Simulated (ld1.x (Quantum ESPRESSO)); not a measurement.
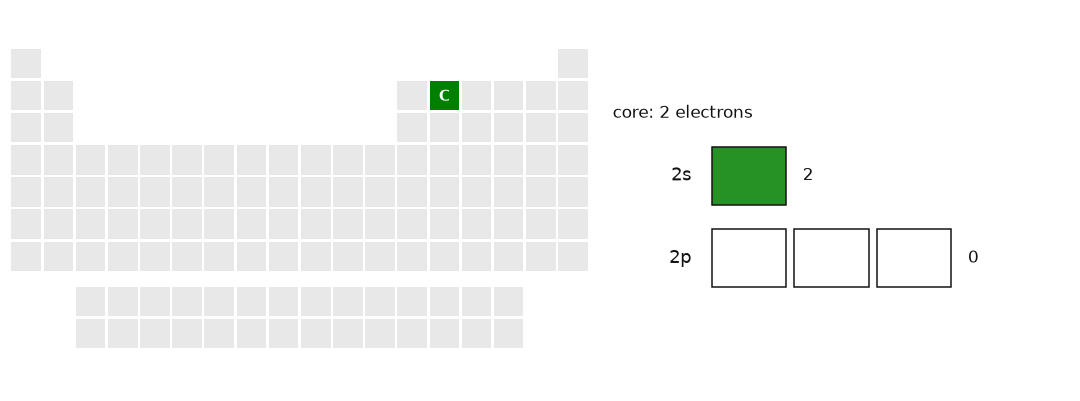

**Figure 1.** Left, the place of carbon in the periodic table; right, the valence shells of the reference configuration: a box for each of the 2l + 1 orbitals, shaded by the share of the shell that is filled, with the electron count at the right.

# Pseudopotential generation for C (part 1 of 2)

System: carbon (C, Z = 6), core [He], reference valence 2s2 2p0 (an ion of charge +2), valence charge 4.
Method: PAW potential, PBEsol, scalar-relativistic, made with ld1.x (Quantum ESPRESSO) 7.5.

## Results in brief

- outcome: generated
- cutoffs needed: 50 Ry and 70 Ry (the cutoffs, on a coarse ladder, from which the occupation-weighted sum of valence levels, in a spherical-Bessel basis at the reference potential, stays within 10 and 1 mRy of its value at 400 Ry); ghost states and empty shells don't enter this sum
- ghost test: no ghost state below the valence levels in the s, p, d, f channels (spherical-Bessel basis up to 400 Ry, 20 bohr box)
- configuration tests: 6 of 7 tests not solved
- lowest eigenvalue of the overlap operator S in a Bessel basis (separate test): 0.28 (p channel)
- largest excitation error among the tests solved: -3.8 meV (all-electron minus pseudo) for 2s1 2p0
- range over which the phases arctan(r u′/u) at the test radius agree within 0.05 rad (a looser test near the poles than one of phase shifts): s: over the whole range computed; p: up to about 0.0 Ry; d: up to about 3.9 Ry
- hardware: 1 CPU thread, shared host
- wall time: 3.7 s

## The input
```
 &input
   title='C', zed=6., rel=1, dft='PBESOL', iswitch=3,
   config='[He] 2s2 2p0 3d-2',
   nld=3, rlderiv=2.50, eminld=-5.0, emaxld=5.0, deld=0.02
 /
 &inputp
   pseudotype=3, lpaw=.true., tm=.true., lloc=-1, rcloc=1.95,
   nlcc=.false.,
   which_augfun='BESSEL', rmatch_augfun=1.00,
   file_pseudopw='C.UPF', file_wfcaegen='ae.wfc', file_wfcncgen='nc.wfc', file_beta='beta', file_chi='chi', file_wfcusgen='us.wfc'
 /
5
2S  1  0   2.00   0.00  0.78  0.82  0.0
2S  1  0   0.00  -2.20  0.78  0.82  0.0
2P  2  1   0.00   0.00  2.00  2.30  0.0
2P  2  1   0.00  -1.50  2.00  2.30  0.0
3D  3  2  -2.00   0.05  1.45  1.85  0.0
 &test
   configts(1)='2s2 2p0'
 /
```

## Input of the test run
```
 &input
   title='C', zed=6., rel=1, dft='PBESOL', iswitch=2,
   config='[He] 2s2 2p0 3d-2'
 /
 &test
   file_pseudo='C.UPF', nconf=8,
   configts(1)='2s2 2p0',
   configts(2)='2s2 2p2',
   configts(3)='2s2 2p1',
   configts(4)='2s1 2p0',
   configts(5)='2s1 2p2',
   configts(6)='2s2 2p2.3',
   configts(7)='2s2 2p1.5',
   configts(8)='2s0 2p4'
 /
```

Command:
```bash
ld1.x < C.in > C.out
```

## Log
```
     Program LD1 v.7.5

     !!!!!!!!!!!!!!!!!!! WARNING !!!!!!!!!!!!!!!!!!!!!!!
     Message from routine ld1_readin:
     US requires at least two energies per channel 3D
     !!!!!!!!!!!!!!!!!!!!!!!!!!!!!!!!!!!!!!!!!!!!!!!!!!!
     --------------------------- All-electron run ----------------------------

     C
     scalar relativistic calculation

     atomic number is  6.00
     dft =PBESOL   lsd =0 sic =0 latt =0  beta=0.20 tr2=1.0E-14
     Exchange-correlation= PBESOL
                           (   1   4  10   8   0   0   0)
     mesh =1073 r(mesh) = 100.30751 a.u. xmin = -7.00 dx = 0.01250
     1 Ry =  13.60569312 eV, c = 137.03599908

     n l     nl                  e(Ry)          e(Ha)          e(eV)
     1 0     1S 1( 2.00)       -22.5723       -11.2862      -307.1121
     2 0     2S 1( 2.00)        -2.9530        -1.4765       -40.1780
     2 1     2P 1( 0.00)        -2.3208        -1.1604       -31.5762

     final scf error:  4.4E-15 reached in  16 iterations

     Etot =     -72.628609 Ry,     -36.314305 Ha,    -988.162571 eV

     Ekin =      72.485581 Ry,      36.242791 Ha,     986.216576 eV
     Encl =    -160.762592 Ry,     -80.381296 Ha,   -2187.286493 eV
     Eh   =      24.027751 Ry,      12.013876 Ha,     326.914210 eV
     Exc  =      -8.379350 Ry,      -4.189675 Ha,    -114.006865 eV

     normalization and overlap integrals

     s(1S/1S) =  1.000000  <r> =   0.2707  <r2> =    0.0992  r(max) =   0.1752
     s(2S/2S) =  1.000000  <r> =   1.3644  <r2> =    2.1927  r(max) =   1.1283
     s(2P/2P) =  1.000000  <r> =   1.3235  <r2> =    2.1481  r(max) =   1.0210

     ------------------------ End of All-electron run ------------------------

     --------------------- Generating PAW atomic setup --------------------

      Generating local potential from pseudized AE potential:
      Matching radius rcloc =   1.9500

      Local pseudo, rcloc= 1.931 Estimated cut-off energy=     6.13 Ry

      Computing core charge for PAW:

       r > 0.58 : true rho core
       r < 0.58 : rho core = a sin(br)/r    a=   2.74  b=   4.57

      Integrated core pseudo-charge :   0.47
      Wfc-us  2S rcutus= 0.826  Estimated cut-off energy=    59.69 Ry
      Wfc-us  2S rcutus= 0.826  Estimated cut-off energy=    60.59 Ry
      Wfc-us  2P rcutus= 2.301  Estimated cut-off energy=    15.73 Ry
      Wfc-us  2P rcutus= 2.301  Estimated cut-off energy=    28.38 Ry
      Wfc-us  3D rcutus= 1.837  Estimated cut-off energy=    32.31 Ry

     Required augmentation: BESSEL   radius:    1.000000
     Suggested rho cutoff for augmentation:  97.66 Ry

     Estimated PAW energy =  -14.858802 Ryd

     The PAW screened D coefficients
     0.03613     0.08478     0.00000     0.00000     0.00000
     0.08478     0.15678     0.00000     0.00000     0.00000
     0.00000     0.00000    -1.35283    -0.53268     0.00000
     0.00000     0.00000    -0.53268    -0.49181     0.00000
     0.00000     0.00000     0.00000     0.00000    -0.04930

     The PAW descreened D coefficients (US)
     0.29377     0.41026     0.00000     0.00000     0.00000
     0.41026     0.56766     0.00000     0.00000     0.00000
     0.00000     0.00000     1.53887     0.16501     0.00000
     0.00000     0.00000     0.16501    -1.05213     0.00000
     0.00000     0.00000     0.00000     0.00000    -0.06463

     ------------------- End of pseudopotential generation -------------------

     --------------------------- All-electron run ----------------------------

     C
     scalar relativistic calculation

     atomic number is  6.00
     dft = SLA  PW   PSX  PSC   lsd =0 sic =0 latt =0  beta=0.20 tr2=1.0E-14
     Exchange-correlation=  SLA  PW   PSX  PSC
                           (   1   4  10   8   0   0   0)
     mesh =1073 r(mesh) = 100.30751 a.u. xmin = -7.00 dx = 0.01250
     1 Ry =  13.60569312 eV, c = 137.03599908

     n l     nl                  e(Ry)          e(Ha)          e(eV)
     1 0     1S 1( 2.00)       -22.5723       -11.2862      -307.1121
     2 0     2S 1( 2.00)        -2.9530        -1.4765       -40.1780
     2 1     2P 1( 0.00)        -2.3208        -1.1604       -31.5762

     final scf error:  4.4E-15 reached in  16 iterations

     Etot =     -72.628609 Ry,     -36.314305 Ha,    -988.162571 eV

     Ekin =      72.485581 Ry,      36.242791 Ha,     986.216576 eV
     Encl =    -160.762592 Ry,     -80.381296 Ha,   -2187.286493 eV
     Eh   =      24.027751 Ry,      12.013876 Ha,     326.914210 eV
     Exc  =      -8.379350 Ry,      -4.189675 Ha,    -114.006865 eV

     normalization and overlap integrals

     s(1S/1S) =  1.000000  <r> =   0.2707  <r2> =    0.0992  r(max) =   0.1752
     s(2S/2S) =  1.000000  <r> =   1.3644  <r2> =    2.1927  r(max) =   1.1283
     s(2P/2P) =  1.000000  <r> =   1.3235  <r2> =    2.1481  r(max) =   1.0210

     ------------------------ End of All-electron run ------------------------

     Computing logarithmic derivative in   2.49555
     Computing logarithmic derivative in   2.49555
     Computing the partial wave expansion
     R is outside the sphere for l=    0 j= 0.00
     R is outside the sphere for l=    0 j= 0.00
     R is outside the sphere for l=    1 j= 0.00
     R is outside the sphere for l=    1 j= 0.00
     R is outside the sphere for l=    2 j= 0.00

     ---------------------- Testing the pseudopotential ----------------------

     C
     scalar relativistic calculation

     atomic number is  6.00   valence charge is  4.00
     dft = SLA  PW   PSX  PSC   lsd =0 sic =0 latt =0  beta=0.20 tr2=1.0E-14
     mesh =1073 r(mesh) = 100.30751 xmin = -7.00 dx = 0.01250

     n l     nl             e AE (Ry)        e PS (Ry)    De AE-PS (Ry)
     1 0     2S   1( 2.00)       -2.95303       -2.95303        0.00000
     2 1     2P   1( 0.00)       -2.32081       -2.32081        0.00000

     eps = 1.4E-15  iter =  3

     Etot =     -72.628609 Ry,     -36.314305 Ha,    -988.162571 eV
     Etotps =   -14.858803 Ry,      -7.429402 Ha,    -202.164320 eV

     Ekin =       8.822965 Ry,       4.411483 Ha,     120.042557 eV
     Encl =     -17.954599 Ry,      -8.977300 Ha,    -244.284768 eV
     Ehrt =       2.652180 Ry,       1.326090 Ha,      36.084753 eV
     Ecxc =      -8.379350 Ry,      -4.189675 Ha,    -114.006862 eV

     ---------------------- End of pseudopotential test ----------------------
```

## Output of the test run (extracts)
```
     ---------------------- Testing the pseudopotential ----------------------

     C
     scalar relativistic calculation

     atomic number is  6.00   valence charge is  4.00
     dft =SLA  PW   PSX  PSC   lsd =0 sic =0 latt =0  beta=0.20 tr2=1.0E-14
     mesh =1073 r(mesh) = 100.30751 xmin = -7.00 dx = 0.01250

     n l     nl             e AE (Ry)        e PS (Ry)    De AE-PS (Ry)
     1 0     2S   1( 2.00)       -2.95303       -2.95303        0.00000
     2 1     2P   1( 0.00)       -2.32081       -2.32081        0.00000

     eps = 1.6E-15  iter =  3

     Etot =     -72.628609 Ry,     -36.314305 Ha,    -988.162571 eV
     Etotps =   -14.858803 Ry,      -7.429402 Ha,    -202.164320 eV

     Ekin =       8.822965 Ry,       4.411483 Ha,     120.042557 eV
     Encl =     -17.954599 Ry,      -8.977300 Ha,    -244.284768 eV
     Ehrt =       2.652180 Ry,       1.326090 Ha,      36.084753 eV
     Ecxc =      -8.379350 Ry,      -4.189675 Ha,    -114.006862 eV

     ---------------------- End of pseudopotential test ----------------------

     ---------------------- Testing the pseudopotential ----------------------

     C
     scalar relativistic calculation

     atomic number is  6.00   valence charge is  4.00
     dft =SLA  PW   PSX  PSC   lsd =0 sic =0 latt =0  beta=0.20 tr2=1.0E-14
     mesh =1073 r(mesh) = 100.30751 xmin = -7.00 dx = 0.01250

     n l     nl             e AE (Ry)        e PS (Ry)    De AE-PS (Ry)
     1 0     2S   1( 2.00)       -1.00312       -0.88682       -0.11630  !
     2 1     2P   1( 2.00)       -0.38465       -0.38465        0.00000

     eps = 4.4E-26  iter =  6

     Etot =     -75.186894 Ry,     -37.593447 Ha,   -1022.969807 eV
     Etotps =    -9.211782 Ry,      -4.605891 Ha,    -125.332684 eV
     dEtot_ae =      -2.558285 Ry
     dEtot_ps =       5.647021 Ry,   Delta E=      -8.205306 Ry

     Ekin =      -2.542954 Ry,      -1.271477 Ha,     -34.598645 eV
     Encl =       0.000000 Ry,       0.000000 Ha,       0.000000 eV
     Ehrt =       0.000000 Ry,       0.000000 Ha,       0.000000 eV
     Ecxc =      -6.668829 Ry,      -3.334414 Ha,     -90.734039 eV

     ---------------------- End of pseudopotential test ----------------------

     ---------------------- Testing the pseudopotential ----------------------

     C
     scalar relativistic calculation

     atomic number is  6.00   valence charge is  4.00
     dft =SLA  PW   PSX  PSC   lsd =0 sic =0 latt =0  beta=0.20 tr2=1.0E-14
     mesh =1073 r(mesh) = 100.30751 xmin = -7.00 dx = 0.01250

     n l     nl             e AE (Ry)        e PS (Ry)    De AE-PS (Ry)
     1 0     2S   1( 2.00)       -1.88303       -2.95303        1.07000  !
     2 1     2P   1( 1.00)       -1.24262       -1.24262        0.00000

     eps = 2.7E-15  iter = 19

     Etot =     -74.393944 Ry,     -37.196972 Ha,   -1012.181172 eV
     Etotps =   -16.101422 Ry,      -8.050711 Ha,    -219.071002 eV
     dEtot_ae =      -1.765335 Ry
     dEtot_ps =      -1.242618 Ry,   Delta E=      -0.522716 Ry

     Ekin =       7.580347 Ry,       3.790174 Ha,     103.135877 eV
     Encl =     -17.954599 Ry,      -8.977300 Ha,    -244.284770 eV
     Ehrt =       2.652180 Ry,       1.326090 Ha,      36.084753 eV
     Ecxc =      -8.379350 Ry,      -4.189675 Ha,    -114.006862 eV

     ---------------------- End of pseudopotential test ----------------------

     ---------------------- Testing the pseudopotential ----------------------

     C
     scalar relativistic calculation

     atomic number is  6.00   valence charge is  4.00
     dft =SLA  PW   PSX  PSC   lsd =0 sic =0 latt =0  beta=0.20 tr2=1.0E-14
     mesh =1073 r(mesh) = 100.30751 xmin = -7.00 dx = 0.01250

     n l     nl             e AE (Ry)        e PS (Ry)    De AE-PS (Ry)
     1 0     2S   1( 1.00)       -4.10371       -4.10435        0.00064
     2 1     2P   1( 0.00)       -3.51170       -3.51281        0.00112

     eps = 4.8E-15  iter = 11

     Etot =     -69.103328 Ry,     -34.551664 Ha,    -940.198681 eV
     Etotps =   -11.333246 Ry,      -5.666623 Ha,    -154.196669 eV
     dEtot_ae =       3.525281 Ry
     dEtot_ps =       3.525557 Ry,   Delta E=      -0.000276 Ry

     Ekin =       5.161572 Ry,       2.580786 Ha,      70.226763 eV
     Encl =      -9.722680 Ry,      -4.861340 Ha,    -132.283797 eV
     Ehrt =       0.703064 Ry,       0.351532 Ha,       9.565668 eV
     Ecxc =      -7.475202 Ry,      -3.737601 Ha,    -101.705303 eV

     ---------------------- End of pseudopotential test ----------------------

     ---------------------- Testing the pseudopotential ----------------------

     C
     scalar relativistic calculation

     atomic number is  6.00   valence charge is  4.00
     dft =SLA  PW   PSX  PSC   lsd =0 sic =0 latt =0  beta=0.20 tr2=1.0E-14
     mesh =1073 r(mesh) = 100.30751 xmin = -7.00 dx = 0.01250

     n l     nl             e AE (Ry)        e PS (Ry)    De AE-PS (Ry)
     1 0     2S   1( 1.00)       -1.89098       -2.13962        0.24864  !
     2 1     2P   1( 2.00)       -1.25063       -1.25063        0.00000

     eps = 8.4E-28  iter =  6

     Etot =     -73.753535 Ry,     -36.876768 Ha,   -1003.467966 eV
     Etotps =   -11.309697 Ry,      -5.654849 Ha,    -153.876267 eV
     dEtot_ae =      -1.124926 Ry
     dEtot_ps =       3.549106 Ry,   Delta E=      -4.674032 Ry

     Ekin =      -4.640868 Ry,      -2.320434 Ha,     -63.142228 eV
     Encl =       0.000000 Ry,       0.000000 Ha,       0.000000 eV
     Ehrt =       0.000000 Ry,       0.000000 Ha,       0.000000 eV
     Ecxc =      -6.668829 Ry,      -3.334414 Ha,     -90.734039 eV

     ---------------------- End of pseudopotential test ----------------------
```

(Continued in part 2.)
